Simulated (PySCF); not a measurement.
**C₇H₁₂O₂Si: density, localisation and related maps**

```csv
atom,x (Å),y (Å),z (Å)
C,3.9407,-0.6795,-0.2633
O,2.7156,-1.3346,-0.4016
Si,1.2271,-0.7581,-0.6921
C,0.6571,0.4400,0.6895
C,-0.7680,0.9080,0.5010
C,-0.9920,2.1561,0.2347
O,-1.1537,3.2934,0.0041
C,-1.8499,-0.1092,0.5741
C,-2.6084,-0.5042,-0.6657
C,-3.2888,0.2801,0.4133
H,4.2471,-0.2316,-1.2117
H,4.6839,-1.4181,0.0401
H,3.8873,0.1055,0.4945
H,0.5103,-2.0230,-0.6761
H,1.1447,-0.0259,-1.9609
H,1.3125,1.3131,0.7281
H,0.7311,-0.0519,1.6637
H,-1.6237,-0.9030,1.2755
H,-2.8761,-1.5417,-0.7947
H,-2.3660,0.0029,-1.5865
H,-4.0267,-0.2175,1.0241
H,-3.5144,1.3185,0.2237
```

Geometry: GFN2-xTB.

These are results of PySCF, PBE0/pcSseg-1, SCF density, gas phase, non-relativistic, not measurements.

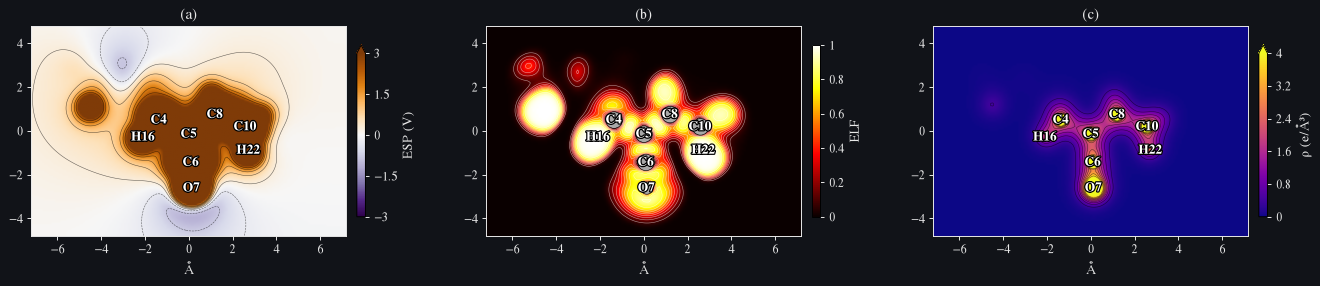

Figure 1. (a) electrostatic potential; (b) electron localisation function; (c) total electron density on the plane of atoms C5, C8 and C10. Grey discs cover the atomic cores in the ELF map.

What does the map show?

The section cuts through C, O and H sites. C–O (1.17 Å): ρ at the midpoint is about 3.5 e/Å³; the ELF peaks at about 0.85 between the atoms; a short, multiple covalent bond. C–C (1.30 Å): ρ at the midpoint is about 2.3 e/Å³; the ELF peaks at about 0.90 between the atoms (a short, multiple covalent bond). C–H (1.09 Å): ρ is about 1.9 e/Å³ halfway; the ELF climbs to about 1 towards the hydrogen, as it does in any bond to H: an ordinary covalent bond to hydrogen. C–C (1.49 Å): the density is about 1.7 e/Å³ at the midpoint; the ELF peaks at about 0.95 between the atoms, as expected for localised, covalent bonding. The ELF also peaks beside O7, away from the bonds: lone-pair regions. In this plane, outside the dense part of the molecule, the potential is most negative (−1.1 V) near O7.

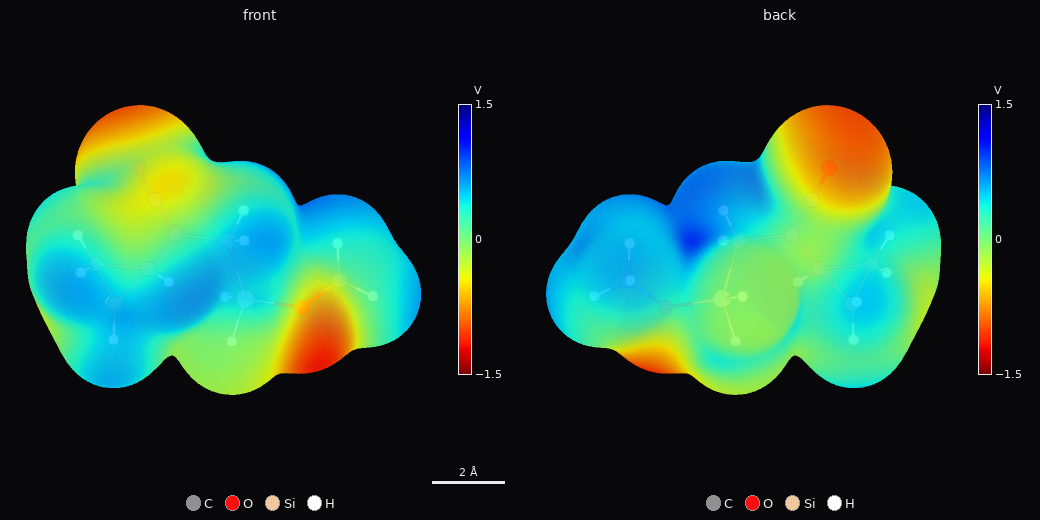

Figure 2. The molecular electrostatic potential painted on the density surface at 0.001 e/bohr³, seen from the front and from behind; the colour scale runs from red (negative) to blue (positive).

Where is the surface potential most negative and most positive?

The most negative region (about −1.1 V, or −25 kcal/mol for a unit charge) lies over O2, the most positive (about +0.9 V, or +21 kcal/mol for a unit charge) over C1, Si3 and H16. O2 is a likely acceptor of a hydrogen bond.

Cost: the PBE0/pcSseg-1 NMR shielding run behind this (22 atoms in its input) took 2.1 min of wall time on one thread of Arm Neoverse N1, with a peak memory of 1.1 GiB. The host was shared with other jobs.
